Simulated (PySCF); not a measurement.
## Geometry relaxation, with input and output: SiH₂Cl₂O

System: SiH₂Cl₂O.
Method: RKS PBE0-D4/def2-TZVP, density fitting (PySCF 2.14.0).

The geometry is a transition state displaced along its imaginary mode. The reaction was set up to form Si1–H4 and Si1–O5 and to break H4–O5 (atoms counted from 1 in the order of the input); sticks are drawn by distance alone.

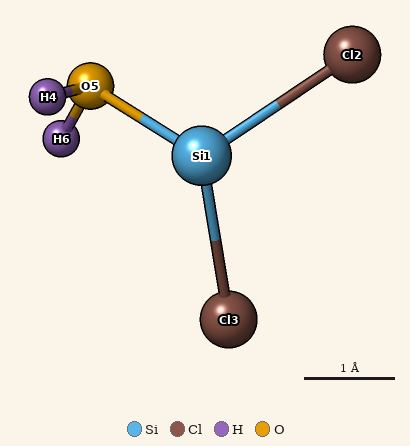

The input geometry (ball-and-stick view, seen at a tilt; atoms are numbered from 1 in the order of the input).

## Input
```python
import json, numpy as np
from pyscf import gto, scf, dft, mp, cc
EV, BOHR = 27.211386245988, 0.529177210903
mol = gto.M(atom="""
Si 0.100235 -1.004125 0.025020
Cl 1.784860 -1.055988 -1.151612
Cl -1.506509 -0.692433 -1.302913
H -0.053022 0.364328 1.374318
O 0.196906 0.887307 0.659469
H -0.522471 1.500811 0.395717
""", basis="def2-tzvp", charge=0, spin=0, max_memory=8670, verbose=0)
def mean_field(mol, dm=None):
    mf = dft.RKS(mol, xc="pbe0").density_fit()
    mf.conv_tol = 1e-9; mf.grids.level = 4
    mf.kernel(dm0=dm)
    if not mf.converged: mf = mf.newton().run(mf.mo_coeff, mf.mo_occ)
    assert mf.converged
    return mf
def d4(mol):
    from pyscf.dispersion.dftd4 import DFTD4Dispersion
    real = gto.M(atom=[(mol.atom_pure_symbol(i), mol.atom_coord(i)) for i in range(6)], unit='B', charge=mol.charge, spin=None, basis='def2-svp', verbose=0)
    r = DFTD4Dispersion(real, xc="pbe0", atm=True).get_dispersion(grad=True); return r["energy"], r["gradient"]
def energy_and_gradient(mol, dm=None):
    mf = mean_field(mol, dm); e, g = d4(mol)
    return mf, (mf.e_tot + e) * EV, (mf.nuc_grad_method().kernel()[:6] + g) * EV / BOHR
out = {}
# rational-function steps on a BFGS-updated Hessian; the first Hessian (eV/A^2) comes from GFN2-xTB
H = np.load("h0.npy"); x = mol.atom_coords(unit="A").ravel(); dm = old = None; trust = 0.2; steps = []
for it in range(90):
    mol.set_geom_(x.reshape(-1, 3), unit="A"); mf, e, g = energy_and_gradient(mol, dm); g = g.ravel(); dm = mf.make_rdm1()
    print(f"relax step {it + 1}: E = {e:.6f} eV, largest force component {abs(g).max():.4f} eV/A", flush=True); steps.append([e, x.reshape(-1, 3).tolist(), (-g).reshape(-1, 3).tolist()])
    if abs(g).max() < 0.008: out['converged'] = True; break
    if old is not None:
        s, z = x - old[0], g - old[1]
        if s @ z > 1e-8: H = H + np.outer(z, z) / (s @ z) - np.outer(H @ s, H @ s) / (s @ H @ s)
        trust = max(0.03, trust / 2) if e > old[2] + 1e-4 else min(0.35, trust * 1.3)
    w, V = np.linalg.eigh(H); w = np.maximum(abs(w), 0.08); f = V.T @ g; M = np.diag(np.append(w, 0.0)); M[-1, :-1] = M[:-1, -1] = f
    dx = V @ (-f / (w - np.linalg.eigvalsh(M)[0])); big = np.linalg.norm(dx.reshape(-1, 3), axis=1).max(); dx *= min(1, trust / big)
    old = (x, g, e); x = x + dx
out.update(energy=e, forces=steps[-1][2], positions=steps[-1][1], steps=steps)
out['s2'] = mf.spin_square()[0]; out['nelec'] = mol.nelec
print(f"Total energy {out['energy']:.6f} eV, <S^2> {out['s2']:.4f}")
json.dump(out, open("out.json", "w"), default=float)
```

Command:
```bash
OMP_NUM_THREADS=4 python run.py
```

## What the program printed
```
relax step 1: E = -34992.532138 eV, largest force component 3.4225 eV/A
relax step 2: E = -34992.923845 eV, largest force component 0.7693 eV/A
relax step 3: E = -34992.881976 eV, largest force component 3.3572 eV/A
relax step 4: E = -34993.023237 eV, largest force component 0.6857 eV/A
relax step 5: E = -34993.044919 eV, largest force component 0.7436 eV/A
relax step 6: E = -34993.086789 eV, largest force component 0.3930 eV/A
relax step 7: E = -34993.069288 eV, largest force component 1.0103 eV/A
relax step 8: E = -34993.108040 eV, largest force component 0.4054 eV/A
relax step 9: E = -34993.102329 eV, largest force component 0.4369 eV/A
relax step 10: E = -34993.114439 eV, largest force component 0.3243 eV/A
relax step 11: E = -34993.120684 eV, largest force component 0.1755 eV/A
relax step 12: E = -34993.124778 eV, largest force component 0.1028 eV/A
relax step 13: E = -34993.125427 eV, largest force component 0.0602 eV/A
relax step 14: E = -34993.126584 eV, largest force component 0.0475 eV/A
relax step 15: E = -34993.127770 eV, largest force component 0.0649 eV/A
relax step 16: E = -34993.129038 eV, largest force component 0.0866 eV/A
relax step 17: E = -34993.131441 eV, largest force component 0.1280 eV/A
relax step 18: E = -34993.135146 eV, largest force component 0.2730 eV/A
relax step 19: E = -34993.136649 eV, largest force component 0.1752 eV/A
relax step 20: E = -34993.140087 eV, largest force component 0.1621 eV/A
relax step 21: E = -34993.142882 eV, largest force component 0.3187 eV/A
relax step 22: E = -34993.127496 eV, largest force component 0.7047 eV/A
relax step 23: E = -34993.149928 eV, largest force component 0.2114 eV/A
relax step 24: E = -34993.134308 eV, largest force component 0.7881 eV/A
relax step 25: E = -34993.152190 eV, largest force component 0.2467 eV/A
relax step 26: E = -34993.150766 eV, largest force component 0.3182 eV/A
relax step 27: E = -34993.157386 eV, largest force component 0.1195 eV/A
relax step 28: E = -34993.155137 eV, largest force component 0.5448 eV/A
relax step 29: E = -34993.162362 eV, largest force component 0.1294 eV/A
relax step 30: E = -34993.165754 eV, largest force component 0.1723 eV/A
relax step 31: E = -34993.169749 eV, largest force component 0.2116 eV/A
relax step 32: E = -34993.175236 eV, largest force component 0.1765 eV/A
relax step 33: E = -34993.182465 eV, largest force component 0.1837 eV/A
relax step 34: E = -34993.186951 eV, largest force component 0.2859 eV/A
relax step 35: E = -34993.187618 eV, largest force component 0.4097 eV/A
relax step 36: E = -34993.153482 eV, largest force component 1.1189 eV/A
relax step 37: E = -34993.191447 eV, largest force component 0.2158 eV/A
relax step 38: E = -34993.189299 eV, largest force component 0.4742 eV/A
relax step 39: E = -34993.194568 eV, largest force component 0.1671 eV/A
relax step 40: E = -34993.194929 eV, largest force component 0.0981 eV/A
relax step 41: E = -34993.195844 eV, largest force component 0.0250 eV/A
relax step 42: E = -34993.196129 eV, largest force component 0.0774 eV/A
relax step 43: E = -34993.196285 eV, largest force component 0.0299 eV/A
relax step 44: E = -34993.196340 eV, largest force component 0.0120 eV/A
relax step 45: E = -34993.196369 eV, largest force component 0.0096 eV/A
relax step 46: E = -34993.196403 eV, largest force component 0.0075 eV/A
```

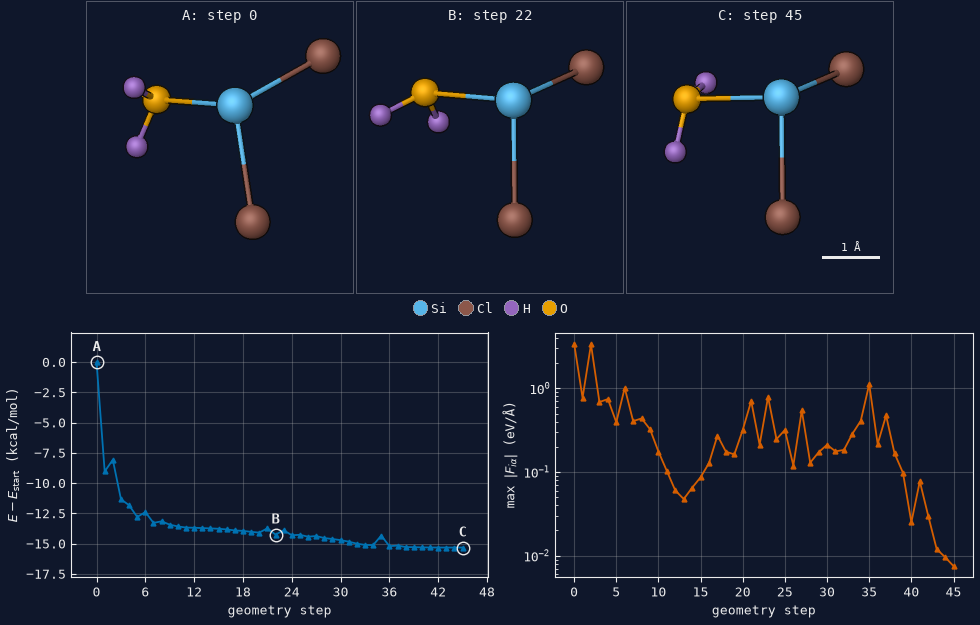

Frames of the relaxation (ball-and-stick view, seen at a tilt) above the curves, on which the letters mark them (the first geometry is step 0 here and step 1 in the log).

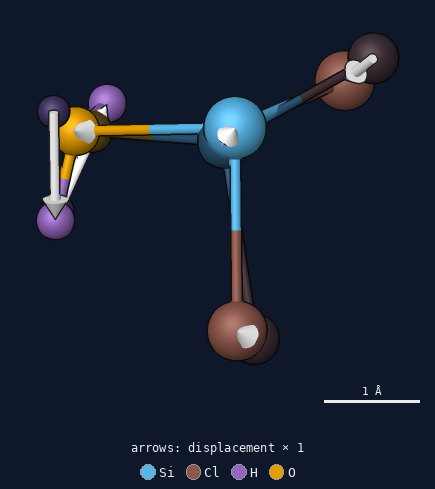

Start (faint) and end (solid) with the displacements as white arrows, at true length (ball-and-stick view, seen at a tilt). The two geometries are laid on each other by the best rigid fit. The energy falls by 15.3 kcal/mol in 45 geometry steps. Largest force component: 3.4 eV/Å at the start, 0.0075 eV/Å at the end. The atom that moves furthest after the best rigid fit is H6 (1.25 Å). By element the largest moves are H 1.25 Å, Cl 0.62 Å, O 0.47 Å, Si 0.32 Å. Distances before and after: Si1–O5 1.997 → 2.092 Å, Si1–Cl2 2.056 → 2.144 Å, H4–O5 0.920 → 0.969 Å, Si1–Cl3 2.108 → 2.144 Å. Among the angles that change: Si1–O5–H4 72.3° → 104.2°, Si1–O5–H6 118.1° → 104.2°, Cl2–Si1–O5 99.6° → 87.5°. (Atoms are counted from 1 in the order of the input.)

```
Total energy -34993.196403 eV, <S^2> 0.0000
```

## Trajectory as extended XYZ (Å, eV, eV/Å), 17 of the 46 frames kept, from step=1 to step=46
```
6
Properties=species:S:1:pos:R:3:forces:R:3 step=1 energy=-34992.53214
Si    0.1002   -1.0041    0.0250   -0.2871  -1.4402  -0.1847
Cl    1.7849   -1.0560   -1.1516    0.3298   0.1604  -0.4758
Cl   -1.5065   -0.6924   -1.3029    0.0453   0.1760  -0.1927
H    -0.0530    0.3643    1.3743   -1.1273  -0.7078   3.4225
O     0.1969    0.8873    0.6595    0.6871   2.3198  -2.7600
H    -0.5225    1.5008    0.3957    0.3526  -0.5084   0.1907
6
Properties=species:S:1:pos:R:3:forces:R:3 step=4 energy=-34993.02324
Si    0.1181   -1.2552   -0.0341    0.2809   0.5156  -0.6857
Cl    1.8107   -0.9158   -1.2849   -0.3579  -0.1277   0.3700
Cl   -1.4100   -0.6159   -1.4069    0.1303  -0.1032   0.2767
H    -0.1330    0.6006    1.6636   -0.1858   0.5301  -0.3228
O     0.1635    0.8540    0.7741   -0.3735  -0.2981  -0.3215
H    -0.5475    1.3330    0.2883    0.5058  -0.5168   0.6833
6
Properties=species:S:1:pos:R:3:forces:R:3 step=7 energy=-34993.06929
Si    0.1523   -1.2051   -0.1389    0.3191  -0.2571   0.4282
Cl    1.8442   -0.7727   -1.3020   -0.0165   0.0970  -0.0598
Cl   -1.4032   -0.5425   -1.3876   -0.3005   0.2086  -0.3108
H    -0.1925    0.5444    1.7158    0.1720   0.3441  -0.8886
O     0.1428    0.7229    0.8077   -1.0103   0.3123   0.0265
H    -0.5382    1.2556    0.3099    0.8363  -0.7050   0.8039
6
Properties=species:S:1:pos:R:3:forces:R:3 step=9 energy=-34993.10233
Si    0.0766   -1.2249   -0.2158   -0.4369   0.1416  -0.1274
Cl    1.7690   -0.7774   -1.3374    0.2156   0.0595  -0.1212
Cl   -1.4435   -0.3135   -1.4824    0.2822  -0.1199   0.3185
H    -0.1872    0.4444    1.7408    0.1377   0.0759  -0.1568
O     0.2031    0.6296    0.8724   -0.4174   0.0193   0.0786
H    -0.4071    1.2480    0.4313    0.2190  -0.1766   0.0083
6
Properties=species:S:1:pos:R:3:forces:R:3 step=12 energy=-34993.12478
Si    0.1280   -1.2173   -0.2389    0.1028   0.0246  -0.0376
Cl    1.7716   -0.6032   -1.4067   -0.0607  -0.0251   0.0322
Cl   -1.4691   -0.3570   -1.3770   -0.0256   0.0129   0.0001
H    -0.1478    0.4270    1.7611    0.0085   0.0403  -0.0671
O     0.1807    0.5877    0.8665   -0.0631  -0.0409   0.0700
H    -0.4501    1.1774    0.4253    0.0376  -0.0115   0.0033
6
Properties=species:S:1:pos:R:3:forces:R:3 step=15 energy=-34993.12777
Si    0.1168   -1.2205   -0.2533    0.0084   0.0105   0.0081
Cl    1.6991   -0.5592   -1.4691    0.0110  -0.0051  -0.0217
Cl   -1.5344   -0.3340   -1.2981   -0.0145  -0.0058  -0.0008
H    -0.1337    0.4116    1.7730   -0.0240   0.0042  -0.0101
O     0.2119    0.5541    0.8833   -0.0468   0.0455  -0.0185
H    -0.3841    1.1749    0.4335    0.0649  -0.0491   0.0429
6
Properties=species:S:1:pos:R:3:forces:R:3 step=18 energy=-34993.13515
Si    0.1371   -1.2315   -0.2620    0.0549   0.0255  -0.0116
Cl    1.5550   -0.4597   -1.6235   -0.0606  -0.0040   0.0485
Cl   -1.6562   -0.4418   -1.1228   -0.0061   0.0044  -0.0040
H    -0.1899    0.4077    1.7420    0.1344   0.0366  -0.2730
O     0.2838    0.5290    0.9023   -0.2073   0.0375   0.1820
H    -0.1833    1.2277    0.4147    0.0841  -0.0996   0.0588
6
Properties=species:S:1:pos:R:3:forces:R:3 step=21 energy=-34993.14288
Si    0.2105   -1.2211   -0.2698    0.0740   0.0273  -0.0822
Cl    1.4774   -0.2796   -1.6866   -0.0742  -0.0204   0.0909
Cl   -1.6872   -0.5678   -1.0071   -0.0293  -0.0114  -0.0106
H    -0.3005    0.3734    1.6823    0.2055   0.1111  -0.3187
O     0.2964    0.4947    0.9225   -0.2704   0.1191   0.1551
H    -0.0466    1.2441    0.4019    0.0939  -0.2257   0.1653
6
Properties=species:S:1:pos:R:3:forces:R:3 step=23 energy=-34993.14993
Si    0.2470   -1.2190   -0.2904   -0.0289   0.1522  -0.2114
Cl    1.4101   -0.1236   -1.7041   -0.1223  -0.1059   0.1186
Cl   -1.7252   -0.6422   -0.9349    0.1464  -0.0625   0.0493
H    -0.3293    0.3626    1.6540    0.0122   0.0258  -0.0444
O     0.3055    0.4596    0.9306   -0.0567   0.0239   0.0733
H     0.0144    1.2160    0.3975    0.0494  -0.0338   0.0141
6
Properties=species:S:1:pos:R:3:forces:R:3 step=26 energy=-34993.15077
Si    0.3000   -1.2169   -0.3073   -0.0889   0.2780  -0.3182
Cl    1.3683   -0.0062   -1.7267   -0.1935  -0.1973   0.2092
Cl   -1.7286   -0.7444   -0.8896    0.2774  -0.0763   0.0794
H    -0.3812    0.3622    1.6191    0.1306   0.0140  -0.1607
O     0.3050    0.4431    0.9372   -0.1767  -0.0217   0.2236
H     0.0718    1.2105    0.3932    0.0510   0.0028  -0.0336
6
Properties=species:S:1:pos:R:3:forces:R:3 step=29 energy=-34993.16236
Si    0.3057   -1.2137   -0.3254   -0.0087   0.0505  -0.0519
Cl    1.3536    0.0027   -1.7208   -0.0307  -0.0201   0.0353
Cl   -1.7040   -0.7705   -0.9154    0.0393  -0.0186   0.0308
H    -0.4208    0.3579    1.6087    0.0674   0.0572  -0.1294
O     0.2912    0.4412    0.9568   -0.0963   0.0428   0.0140
H     0.0997    1.2208    0.4093    0.0287  -0.1123   0.1010
6
Properties=species:S:1:pos:R:3:forces:R:3 step=32 energy=-34993.17524
Si    0.3692   -1.1996   -0.3620   -0.1260   0.0970  -0.0937
Cl    1.1986    0.1933   -1.7573   -0.0261  -0.0521   0.0278
Cl   -1.7205   -0.9371   -0.7971    0.1626  -0.0233   0.0588
H    -0.5053    0.3598    1.5231    0.1450   0.0128  -0.1534
O     0.2923    0.4015    0.9714   -0.1765   0.0222   0.1343
H     0.2243    1.1980    0.4208    0.0213  -0.0565   0.0258
6
Properties=species:S:1:pos:R:3:forces:R:3 step=35 energy=-34993.18762
Si    0.4329   -1.1512   -0.4668   -0.0954   0.0749  -0.0403
Cl    0.9081    0.4396   -1.8337   -0.0043  -0.0490   0.0399
Cl   -1.7086   -1.1274   -0.6091    0.1103   0.0089   0.0385
H    -0.5870    0.3424    1.3665    0.4097   0.0513  -0.2406
O     0.3229    0.3291    1.0106   -0.2849   0.2178  -0.0183
H     0.4580    1.1540    0.5025   -0.1356  -0.3040   0.2206
6
Properties=species:S:1:pos:R:3:forces:R:3 step=38 energy=-34993.18930
Si    0.4171   -1.1438   -0.4853    0.0303  -0.0871   0.0513
Cl    0.8585    0.4431   -1.8421    0.0439   0.0946  -0.1077
Cl   -1.7185   -1.1140   -0.5669   -0.0392   0.0107   0.0316
H    -0.5691    0.3314    1.3367    0.1765   0.0488  -0.1016
O     0.3456    0.3121    1.0077   -0.0697   0.4070  -0.1359
H     0.5024    1.1552    0.5302   -0.1419  -0.4742   0.2624
6
Properties=species:S:1:pos:R:3:forces:R:3 step=40 energy=-34993.19493
Si    0.4223   -1.1388   -0.4997   -0.0124  -0.0015  -0.0023
Cl    0.8336    0.4688   -1.8565    0.0103   0.0070  -0.0100
Cl   -1.7178   -1.1143   -0.5364   -0.0084  -0.0096   0.0077
H    -0.5647    0.3287    1.3280   -0.0981  -0.0130   0.0129
O     0.3481    0.3040    1.0113    0.0919  -0.0322   0.0180
H     0.5011    1.1355    0.5380    0.0166   0.0494  -0.0262
6
Properties=species:S:1:pos:R:3:forces:R:3 step=43 energy=-34993.19628
Si    0.4215   -1.1245   -0.5287   -0.0012   0.0050  -0.0018
Cl    0.7520    0.5094   -1.8772   -0.0042  -0.0048   0.0043
Cl   -1.7215   -1.1392   -0.4701    0.0076   0.0012   0.0001
H    -0.5640    0.3215    1.2801    0.0298   0.0036  -0.0084
O     0.3685    0.2870    1.0153   -0.0299   0.0130  -0.0062
H     0.5603    1.1274    0.5702   -0.0022  -0.0180   0.0120
6
Properties=species:S:1:pos:R:3:forces:R:3 step=46 energy=-34993.19640
Si    0.4262   -1.1204   -0.5325    0.0057  -0.0009   0.0016
Cl    0.7263    0.5183   -1.8814   -0.0035  -0.0009  -0.0001
Cl   -1.7155   -1.1567   -0.4500   -0.0016   0.0008  -0.0027
H    -0.5650    0.3262    1.2660   -0.0075   0.0005   0.0067
O     0.3706    0.2854    1.0160    0.0021   0.0011  -0.0068
H     0.5757    1.1268    0.5799    0.0048  -0.0006   0.0013
```

## Key numbers

```json
{"quantity": "outcome", "value": "converged"}
{"quantity": "total energy", "value": "−34993.1964 eV"}
{"quantity": "largest force (length of the vector) at the end", "value": "0.010 eV/Å"}
{"quantity": "hardware", "value": "4 threads of AMD EPYC, 180 GiB of memory available, shared host"}
{"quantity": "wall time", "value": "12 min (CPU time 34 min)"}
{"quantity": "peak memory", "value": "1.4 GiB"}
```
